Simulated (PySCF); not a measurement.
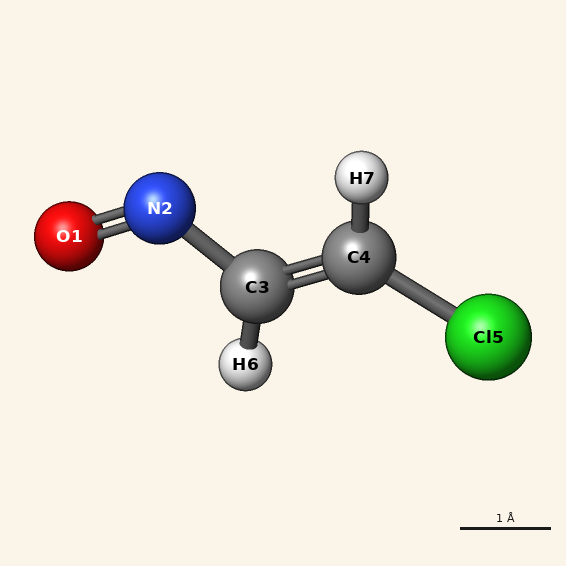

The view is orthographic, and the bar gives the scale. The computed structure is the end point of a PBE0-D3(BJ)/def2-SVP optimisation. No frequency run is at hand to confirm it as a minimum.

Reconstruct the coordinates (Å) as seen: x to the right, y up, z towards the viewer, origin at the mean of the atomic positions.

```xyz
7
C2H2ClNO
O   -2.32   0.34  -0.60
N   -1.31   0.65  -0.02
C   -0.22  -0.22  -0.24
C    0.91   0.10   0.40
Cl   2.35  -0.78   0.30
H   -0.35  -1.09  -0.90
H    0.94   0.99   1.04
```

Timing: the PBE0-D3(BJ)/def2-SVP geometry optimisation behind this (7 atoms in its input) took 15 s of wall time on one thread of Arm Neoverse V2, with a peak memory of 0.34 GiB. The host was shared, so the time is rough.
